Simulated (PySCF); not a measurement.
C5H9NO2 (SMILES COC/C=N\C(C)=O)

Input

```
{"job": {"kind": "nmr", "xc": "PBE0", "basis": "pcSseg-1"}, "charge": 0, "multiplicity": 1}
C     -1.901171     0.817996     0.358798
O     -1.046602     0.153862    -0.549162
C     -0.930281    -1.226750    -0.343989
C      0.183756    -1.622600     0.594656
N      1.016794    -0.852820     1.112029
C      1.192267     0.500539     1.072970
C      2.182205     0.924473     0.009501
O      0.727024     1.243633     1.904986
H     -1.956381     1.848361     0.015046
H     -1.506941     0.804197     1.379290
H     -2.903121     0.373769     0.346769
H     -1.874001    -1.664947     0.014185
H     -0.703216    -1.672055    -1.321981
H      0.274475    -2.687227     0.794597
H      2.442845     1.967635     0.160271
H      3.074072     0.305318     0.059618
H      1.721278     0.798645    -0.968032
```

Command:

```sh
OMP_NUM_THREADS=1 python probes_run.py task.json out
```

Geometry: GFN2-xTB.

These are results of PySCF, PBE0/pcSseg-1, SCF density, gas phase, non-relativistic, not measurements.

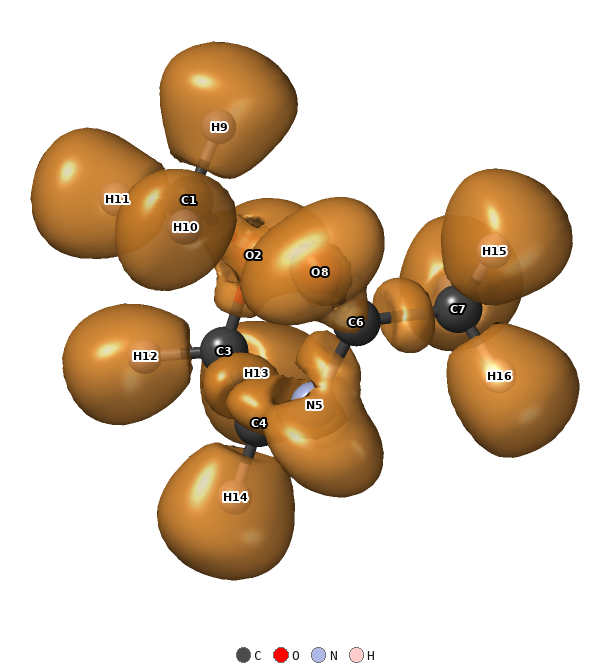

Figure 1. Isosurface of the ELF at 0.75 (orange), seen at a tilt. Only the valence region is drawn (cores and ρ < 0.01 e/Å³ removed).

Describe the localisation domains.

The surface consists of two regions between bonded C–C atoms (shared pairs), nine regions around hydrogen nuclei, one region on N in which the atom's valence shell and bonds are merged and two regions on O in which the atom's valence shell and bonds are merged.


C–O (1.21 Å): the ELF peaks at about 0.85 between the atoms: a short, multiple covalent bond. C–N (1.25 Å): the ELF peaks at about 0.90 between the atoms; a multiple bond.

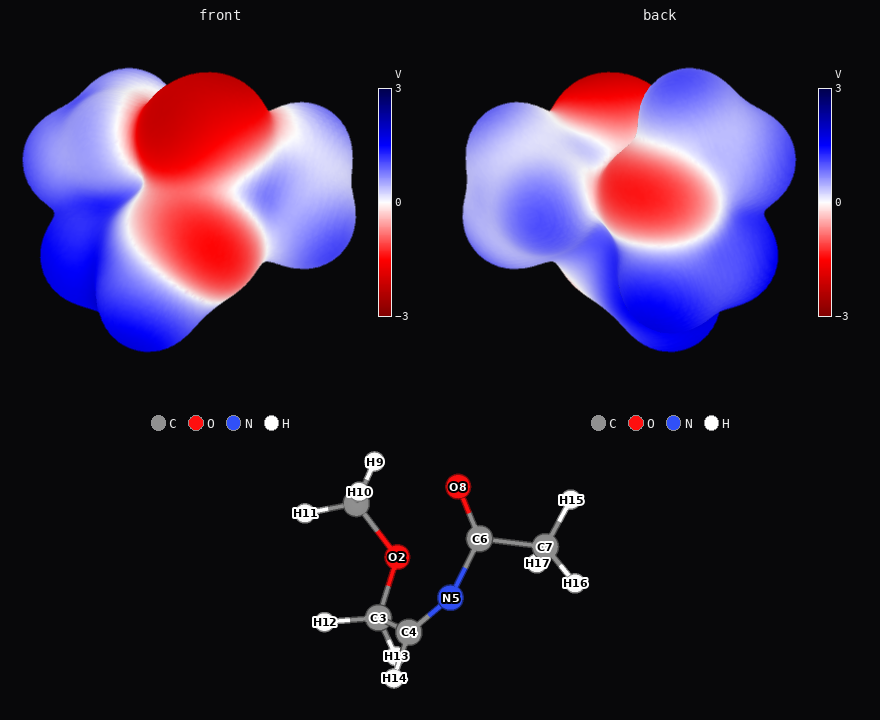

Figure 2. The molecular electrostatic potential painted on the density surface at 0.004 e/bohr³, seen from the front and from behind; red is negative and blue positive. The bare structure is drawn below in the same view.

Describe the electrostatic potential map.

The most negative region (about −2.2 V) lies over O8, the most positive (about +1.9 V) over C3 and C4. O8 is a likely acceptor of a hydrogen bond.

What dipole moment does the calculation give?

Its dipole moment is 3.81 D.

Timing: the PBE0/pcSseg-1 NMR shielding run behind this (17 atoms in its input) took 33 s of wall time on one thread of Arm Neoverse V1, with a peak memory of 0.87 GiB. The host was shared, so the time is rough.
